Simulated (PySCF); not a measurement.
# C$_{5}$H$_{8}$OSi (SMILES C=C1[SiH2]OC=C1C): what the fields show

```
atom    x (Å)    y (Å)    z (Å)
   C   0.4648   1.8653   0.2970
   C   0.5475   0.5451   0.1405
  Si   2.0437  -0.6130   0.1967
   O   1.1032  -1.9470  -0.0932
   C  -0.2128  -1.6239  -0.2320
   C  -0.5845  -0.3447  -0.1237
   C  -1.9886   0.1449  -0.2542
   H  -0.4718   2.3983   0.2394
   H   1.3397   2.4632   0.4887
   H   2.9858  -0.4718  -0.9075
   H   2.6577  -0.7639   1.5109
   H  -0.8575  -2.4669  -0.4248
   H  -2.0663   0.8615  -1.0714
   H  -2.6639  -0.6840  -0.4504
   H  -2.3014   0.6448   0.6621
```

Geometry: GFN2-xTB.

Method: PySCF 2.14.0, PBE0/pcSseg-1, SCF density, gas phase, non-relativistic.

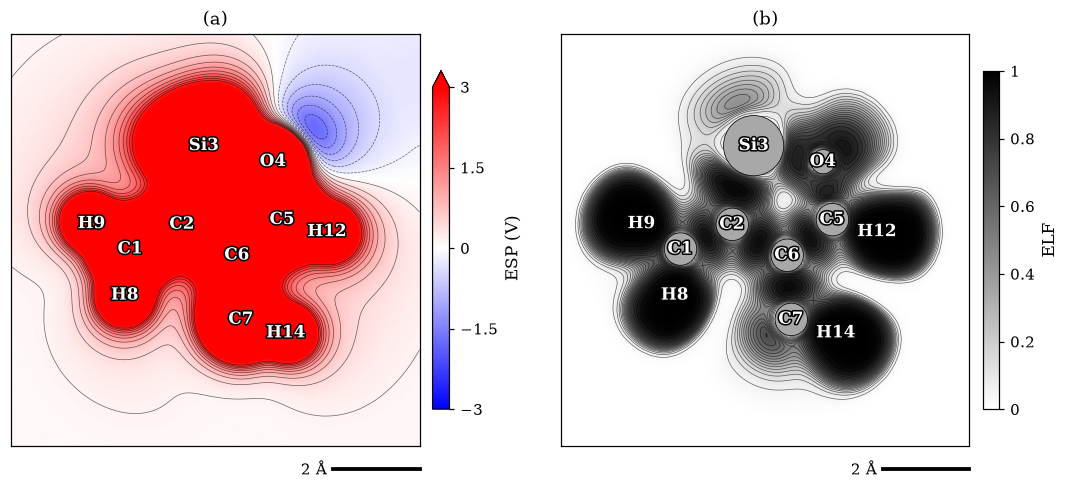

Figure 1. (a) molecular electrostatic potential; (b) ELF on the plane of atoms C6, C5 and H12. Grey discs cover the atomic cores in the ELF map.

Describe what can be read from this map.

Answer. Atoms in the plane: C, Si, O and H.
C–C (1.33 Å): the ELF peaks at about 0.95 between the atoms (a multiple bond).
C–O (1.36 Å): the ELF peaks at about 0.85 between the atoms; a polar covalent bond.
Si–O (1.66 Å): the ELF peaks at about 0.90 between the atoms (a shared but strongly polarised pair).
C–Si (1.89 Å): the ELF peaks at about 0.95 between the atoms: a covalent bond.
C–H (1.08 Å): the ELF climbs to about 1 towards the hydrogen, as it does in any bond to H: a covalent bond by its length.
The ELF also peaks beside O4, away from the bonds: lone-pair regions.
In this plane, outside the dense part of the molecule, the potential is most negative (−1.7 V) near O4.

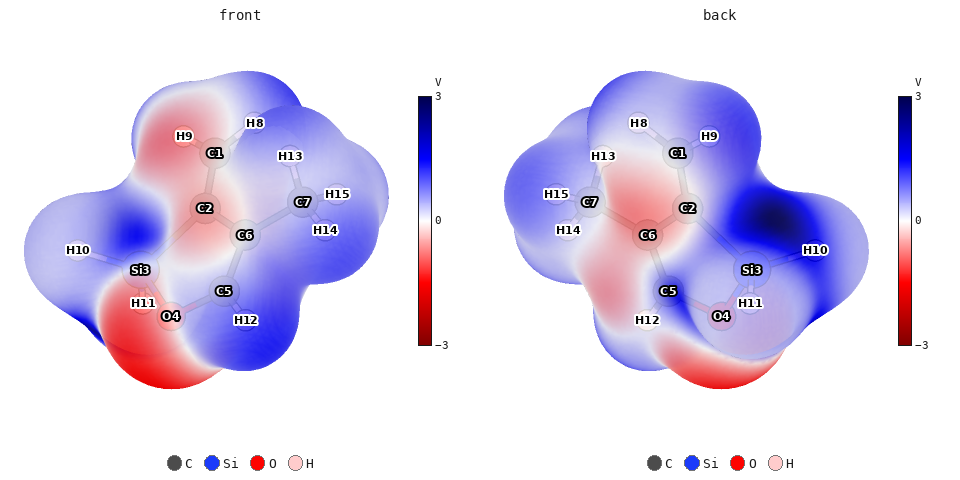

Figure 2. The electrostatic potential painted on the density surface at 0.004 e/bohr³, seen from the front and from behind; the colour scale runs from red (negative) to blue (positive).

Describe the electrostatic potential map.

Answer. The most negative region (about −1.5 V, or −35 kcal/mol for a unit charge) lies over O4, the most positive (about +2.8 V, or +65 kcal/mol for a unit charge) over Si3. O4 is a likely acceptor of a hydrogen bond.

What dipole moment does the calculation give?

Answer. Its dipole moment is 0.89 D.

Timing: the PBE0/pcSseg-1 NMR shielding run behind this (15 atoms in its input) took 17 s on one thread of AMD EPYC 9R45, with a peak memory of 0.75 GiB. The host was shared with other jobs, which can slow a run.
